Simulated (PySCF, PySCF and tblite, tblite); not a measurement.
# C₄H₉NO: a path driven as rotation about a bond, and NMR exchange, part 2 of 2

PySCF and tblite. Atoms count from 0. The steps go on from the part before.

## (7) Shieldings, start: PBE0/pcSseg-1 in cyclohexane

What the job is given:

```
{"job": {"kind": "nmr", "xc": "PBE0", "basis": "pcSseg-1", "solvent": "cyclohexane", "pop": false}, "charge": 0, "multiplicity": 1}
C      1.830272     0.175005     0.083325
C      0.656803    -0.659900    -0.406368
N     -0.632082    -0.183867     0.038037
C     -1.149046     1.049691    -0.497205
C     -1.366113    -0.877836     0.949967
O     -2.445983    -0.550590     1.385558
H      1.775374     1.211382    -0.282246
H      1.856558     0.203706     1.183208
H      2.779904    -0.251226    -0.273360
H      0.660853    -0.705964    -1.510890
H      0.764818    -1.697940    -0.053025
H     -2.161294     1.188760    -0.096424
H     -0.531812     1.915509    -0.205544
H     -1.193270     1.009743    -1.598709
H     -0.849396    -1.818483     1.261763
```

The log of the run:

```text
coarse grid: 12072 points
cycle   1  E = -287.2901664621  dE =  7.273e-01  |g| = 8.113e-01  |ddm| = 3.215e+00
cycle   2  E = -286.8532976113  dE =  4.369e-01  |g| = 1.693e+00  |ddm| = 1.959e+00
cycle   3  E = -287.4146728573  dE = -5.614e-01  |g| = 1.596e-01  |ddm| = 1.493e+00
cycle   4  E = -287.4194664835  dE = -4.794e-03  |g| = 7.918e-02  |ddm| = 1.784e-01
cycle   5  E = -287.4207797150  dE = -1.313e-03  |g| = 1.998e-02  |ddm| = 6.029e-02
cycle   6  E = -287.4208613019  dE = -8.159e-05  |g| = 4.988e-03  |ddm| = 1.435e-02
cycle   7  E = -287.4208660317  dE = -4.730e-06  |g| = 1.165e-03  |ddm| = 3.260e-03
final grid: 115384 points
cycle   8  E = -287.4652699858  dE = -1.217e-05  |g| = 1.278e-02  |ddm| = 2.078e-02
cycle   9  E = -287.4651865059  dE =  8.348e-05  |g| = 2.436e-02  |ddm| = 2.529e-02
cycle  10  E = -287.4653027846  dE = -1.163e-04  |g| = 2.480e-03  |ddm| = 1.745e-02
cycle  11  E = -287.4653040860  dE = -1.301e-06  |g| = 1.772e-04  |ddm| = 1.583e-03
cycle  12  E = -287.4653040918  dE = -5.765e-09  |g| = 8.566e-05  |ddm| = 2.266e-04
cycle  13  E = -287.4653040933  dE = -1.572e-09  |g| = 1.976e-05  |ddm| = 8.595e-05
cycle  14  E = -287.4653040934  dE = -7.071e-11  |g| = 7.934e-06  |ddm| = 1.839e-05
converged SCF energy = -287.4653040934

GIAO shielding tensors (ppm)
atom      isotropic    diamagn.    paramagn.     s11        s22        s33       span
  0 C      169.432     248.200     -78.768    150.280    172.746    185.270     34.989
  1 C      139.396     245.282    -105.886    116.804    131.282    170.101     53.297
  2 N      124.608     333.069    -208.460     -0.334    167.938    206.221    206.555
  3 C      157.910     246.742     -88.832    130.044    159.453    184.231     54.187
  4 C       20.879     247.381    -226.501    -66.865     56.001     73.502    140.367
  5 O      -64.456     399.742    -464.198   -341.868   -172.185    320.684    662.552
  6 H       29.649      30.384      -0.735     24.892     29.375     34.679      9.787
  7 H       30.460      30.135       0.325     26.702     28.381     36.297      9.595
  8 H       30.232      28.502       1.730     26.242     27.142     37.312     11.070
  9 H       28.386      30.590      -2.203     23.508     27.920     33.731     10.224
 10 H       28.007      31.170      -3.163     23.707     27.653     32.662      8.955
 11 H       27.003      30.193      -3.190     22.114     27.155     31.741      9.627
 12 H       28.884      30.531      -1.647     23.569     27.881     35.201     11.632
 13 H       29.322      29.687      -0.365     24.659     26.995     36.311     11.651
 14 H       23.465      29.030      -5.565     19.794     24.548     26.053      6.259
```

It took 10 s on 1 thread of Intel Xeon 6975P-C, shared host; peak memory 0.82 GiB.

Key values: HOMO -7.04 eV, LUMO 0.75 eV; dipole 4.55 D.

## (8) Shieldings, saddle of leg 1: PBE0/pcSseg-1 in cyclohexane

What the job is given:

```
{"job": {"kind": "nmr", "xc": "PBE0", "basis": "pcSseg-1", "solvent": "cyclohexane", "pop": false}, "charge": 0, "multiplicity": 1}
C      1.763519     0.290871    -0.376778
C      0.724030    -0.749542    -0.008993
N     -0.627110    -0.220093     0.153568
C     -0.943457     1.176664    -0.023172
C     -1.626812    -1.079265     0.485191
O     -2.790510    -0.789748     0.653825
H      1.540089     0.780237    -1.335676
H      1.861182     1.070278     0.392538
H      2.742690    -0.199478    -0.476402
H      0.717049    -1.533103    -0.787511
H      1.035969    -1.245323     0.927498
H     -2.020650     1.281904     0.158555
H     -0.401656     1.817775     0.690113
H     -0.722692     1.525487    -1.044379
H     -1.251639    -2.126663     0.591623
```

The log of the run:

```text
coarse grid: 12072 points
cycle   1  E = -287.2832624651  dE =  7.225e-01  |g| = 8.112e-01  |ddm| = 3.233e+00
cycle   2  E = -286.8436818106  dE =  4.396e-01  |g| = 1.695e+00  |ddm| = 1.987e+00
cycle   3  E = -287.4083228330  dE = -5.646e-01  |g| = 1.535e-01  |ddm| = 1.509e+00
cycle   4  E = -287.4126388039  dE = -4.316e-03  |g| = 7.923e-02  |ddm| = 1.729e-01
cycle   5  E = -287.4139492379  dE = -1.310e-03  |g| = 1.990e-02  |ddm| = 6.081e-02
cycle   6  E = -287.4140304061  dE = -8.117e-05  |g| = 5.072e-03  |ddm| = 1.442e-02
cycle   7  E = -287.4140352952  dE = -4.889e-06  |g| = 1.175e-03  |ddm| = 3.266e-03
final grid: 115384 points
cycle   8  E = -287.4584173374  dE = -2.604e-05  |g| = 1.248e-02  |ddm| = 2.581e-02
cycle   9  E = -287.4583458955  dE =  7.144e-05  |g| = 2.285e-02  |ddm| = 2.413e-02
cycle  10  E = -287.4584486360  dE = -1.027e-04  |g| = 2.865e-03  |ddm| = 1.674e-02
cycle  11  E = -287.4584503284  dE = -1.692e-06  |g| = 2.034e-04  |ddm| = 1.823e-03
cycle  12  E = -287.4584503359  dE = -7.450e-09  |g| = 9.476e-05  |ddm| = 2.465e-04
cycle  13  E = -287.4584503377  dE = -1.859e-09  |g| = 2.360e-05  |ddm| = 9.362e-05
cycle  14  E = -287.4584503378  dE = -1.048e-10  |g| = 8.743e-06  |ddm| = 2.142e-05
converged SCF energy = -287.4584503378

GIAO shielding tensors (ppm)
atom      isotropic    diamagn.    paramagn.     s11        s22        s33       span
  0 C      172.720     247.962     -75.243    164.568    172.182    181.408     16.840
  1 C      142.761     244.998    -102.237    121.081    135.637    171.565     50.484
  2 N      138.035     332.531    -194.496     12.108    156.510    245.486    233.378
  3 C      160.755     246.877     -86.122    135.264    165.628    181.372     46.108
  4 C       18.505     246.530    -228.025    -68.081     43.288     80.308    148.389
  5 O      -77.011     399.769    -476.780   -390.673   -174.018    333.658    724.331
  6 H       29.792      30.276      -0.485     25.566     28.380     35.429      9.862
  7 H       29.794      30.278      -0.484     25.570     28.380     35.432      9.862
  8 H       30.055      27.848       2.207     25.631     27.288     37.247     11.617
  9 H       27.905      30.656      -2.751     22.717     27.648     33.352     10.635
 10 H       27.905      30.658      -2.753     22.718     27.649     33.348     10.630
 11 H       27.104      30.422      -3.318     22.102     27.444     31.768      9.666
 12 H       29.101      30.574      -1.474     24.258     27.384     35.660     11.402
 13 H       29.099      30.575      -1.476     24.257     27.388     35.653     11.397
 14 H       23.236      28.230      -4.994     19.325     24.361     26.021      6.696
```

Run time: 13 s. Hardware: 1 thread of Intel Xeon 6975P-C, shared host; peak memory 0.82 GiB.

This run: HOMO -6.86 eV, LUMO 0.62 eV; dipole 4.79 D.

The fields below are evaluated on a grid from the run's orbitals.

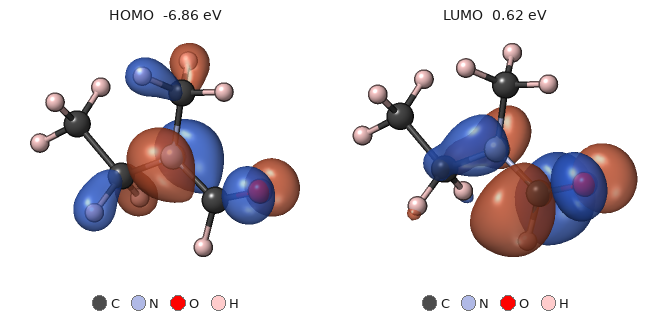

PBE0/pcSseg-1 orbitals near the gap, drawn at the value that encloses 70 % of each; the two colours are the two signs.

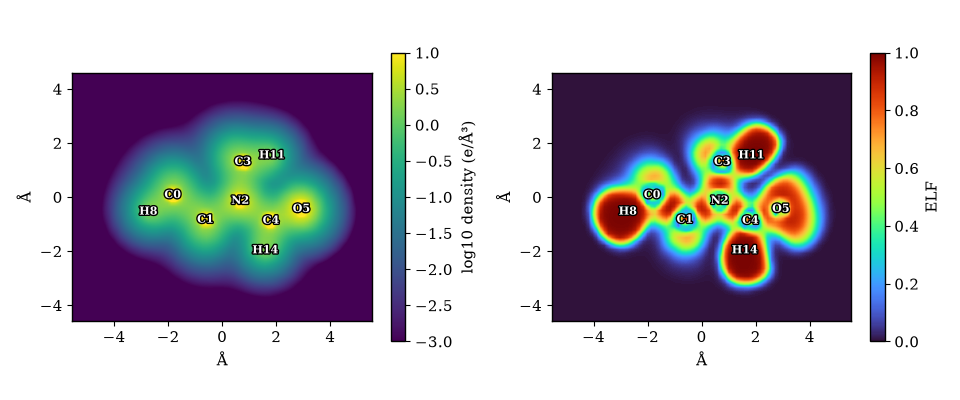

Density (left) and ELF (right) in a plane through or near 9 of the atoms.

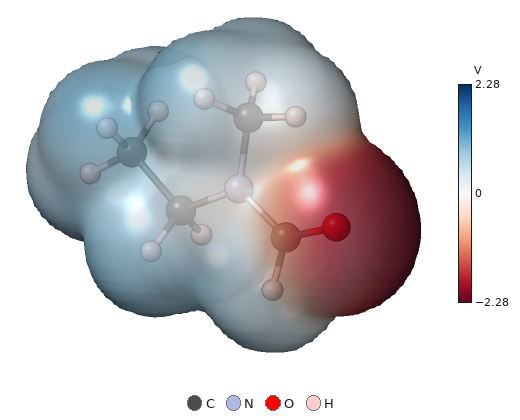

The potential that a unit positive charge feels on the 0.002 e/bohr³ surface, from -2.28 V near O5 to 1.03 V near H8.

## (9) Barriers, rates and exchange

What the job is given:

```
{"job": {"smiles": "CCN(C)C=O", "charge": 0, "mult": 1, "motion": "rotation", "what": "single bond", "atoms": [1, 2], "drives": [{"terms": [["t", [0, 1, 2, 3], 0.16666666666666666], ["t", [0, 1, 2, 4], 0.16666666666666666], ["t", [9, 1, 2, 3], 0.16666666666666666], ["t", [9, 1, 2, 4], 0.16666666666666666], ["t", [10, 1, 2, 3], 0.16666666666666666], ["t", [10, 1, 2, 4], 0.16666666666666666]], "by": -120, "n": 8}], "study": "path", "level": {"kind": "nmr", "xc": "PBE0", "basis": "pcSseg-1", "solvent": "cyclohexane"}, "fields": [80, 200, 300], "first": 4, "seed": 428, "refine": {"xc": "PBE0", "basis": "def2-SVP"}, "kind": "path"}, "charge": 0, "multiplicity": 1}
C      1.811217     0.131358     0.160704
C      0.652858    -0.637354    -0.474744
N     -0.634070    -0.191849     0.004714
C     -1.185582     1.015606    -0.564007
C     -1.285522    -0.817192     0.999190
O     -2.336970    -0.467673     1.480584
H      1.760420     1.187289    -0.091252
H      1.778474     0.031721     1.242941
H      2.757739    -0.263088    -0.198819
H      0.678235    -0.514595    -1.562167
H      0.756235    -1.701919    -0.247867
H     -2.155801     1.184389    -0.100217
H     -0.540171     1.873686    -0.367375
H     -1.310848     0.901822    -1.642820
H     -0.750627    -1.724214     1.339224
```

The log of the run:

```text
stationary points (kcal/mol above the start)
  n  kind          group   xTB      DFT    lowest mode
  0  minimum      C1       0.00     0.00      52.5
  1  saddle       Cs       3.39     4.29    -110.5
  2  minimum      C1      -0.00     0.00      52.4

GFN2-xTB energies: T/K, barrier G, reaction G (kcal/mol), k forward, k back (1/s)
 150.00     3.70    -0.00   1.28e+07   1.27e+07
 200.00     3.84    -0.00   2.68e+08   2.65e+08
 250.00     3.99    -0.00    1.7e+09   1.69e+09
 298.15     4.14    -0.00   5.71e+09   5.66e+09
 350.00     4.32    -0.01   1.47e+10   1.46e+10
 400.00     4.49    -0.01   2.92e+10    2.9e+10
 500.00     4.86    -0.01   7.79e+10   7.73e+10

PBE0-D3(BJ)/def2-SVP energies: T/K, barrier G, reaction G (kcal/mol), k forward, k back (1/s)
 150.00     4.57    -0.00   6.79e+05   6.72e+05
 200.00     4.71    -0.00   2.96e+07   2.93e+07
 250.00     4.86    -0.00   2.92e+08   2.89e+08
 298.15     5.02    -0.00    1.3e+09   1.29e+09
 350.00     5.19    -0.01   4.17e+09   4.14e+09
 400.00     5.37    -0.01    9.7e+09   9.63e+09
 500.00     5.74    -0.01   3.23e+10    3.2e+10

PBE0/pcSseg-1 + D3(BJ), IEF-PCM cyclohexane energies: T/K, barrier G, reaction G (kcal/mol), k forward, k back (1/s)
 150.00     4.59    -0.00   6.32e+05   6.25e+05
 200.00     4.73    -0.00    2.8e+07   2.77e+07
 250.00     4.88    -0.00    2.8e+08   2.77e+08
 298.15     5.04    -0.00   1.26e+09   1.25e+09
 350.00     5.22    -0.01   4.04e+09   4.01e+09
 400.00     5.39    -0.01   9.44e+09   9.38e+09
 500.00     5.76    -0.01   3.16e+10   3.14e+10
```

Barriers by level (kcal/mol; entropies in cal/(mol K)). Zero-point and thermal terms come from xTB in every row. ΔG‡ leaves symmetry out; the rate counts one path; effective ΔG‡, where given, is the barrier that would give that rate by Eyring's equation alone:

```csv
level,ΔE‡,with zero-point,ΔH‡,ΔS‡,ΔG‡ (298 K),ΔE of reaction,k at 298 K (1/s),effective ΔG‡
GFN2-xTB,3.39,3.43,2.84,-4.4,4.14,0.00,5.7e+09,4.14
PBE0-D3(BJ)/def2-SVP,4.27,4.30,3.71,-4.4,5.02,0.00,1.3e+09,5.02
"PBE0/pcSseg-1 + D3(BJ), IEF-PCM cyclohexane",4.29,4.33,3.73,-4.4,5.04,0.00,1.3e+09,5.04
```

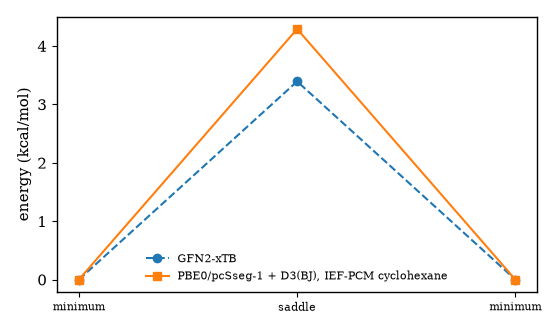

The xTB stationary points, at both levels.

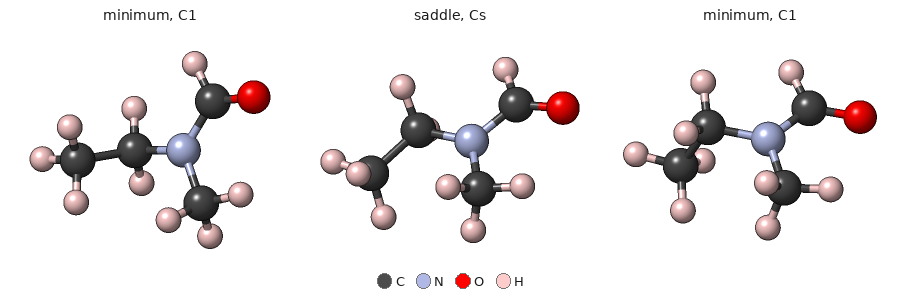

The stationary points in order.

Sites that the driver pairs across this motion, and where their lines would merge (no couplings; faster rotations or exchange between molecules can average them sooner):

```
nucleus  sites: shielding (ppm)  proton frequency (MHz)  spread (Hz)  coalescence (K)  lines at 298 K
     ¹H   H9: 28.39; H10: 28.01                      80           30               93               1
     ¹H   H9: 28.39; H10: 28.01                     200           76               97               1
     ¹H   H9: 28.39; H10: 28.01                     300          114               99               1
```

## (10) Outcome

The summary covers parts 1 to 2.

| quantity | value |
| --- | --- |
| barrier (PBE0/pcSseg-1 + D3(BJ), IEF-PCM cyclohexane) | ΔE‡ 4.3, ΔG‡(298 K) 5.0 kcal/mol |
| barrier (GFN2-xTB) | ΔE‡ 3.4 kcal/mol |
| rate at 298 K | 1.3e+09 s⁻¹ |
| end of the path | the start, renumbered or mirrored |
| coalescence of ¹H H9 | 99 K at 300 MHz |

The barrier is 4.3 kcal/mol at the DFT level (xTB: 3.4); with thermal terms and the count of paths the DFT value gives a rate of 1.3e+09 s⁻¹ at 298 K. An error of 1.4 kcal/mol changes that rate tenfold. The ¹H lines of H9 and its partners, 114 Hz apart at 300 MHz, merge at 99 K, so by this path alone the exchange at 298 K is fast for them; other paths were not followed.
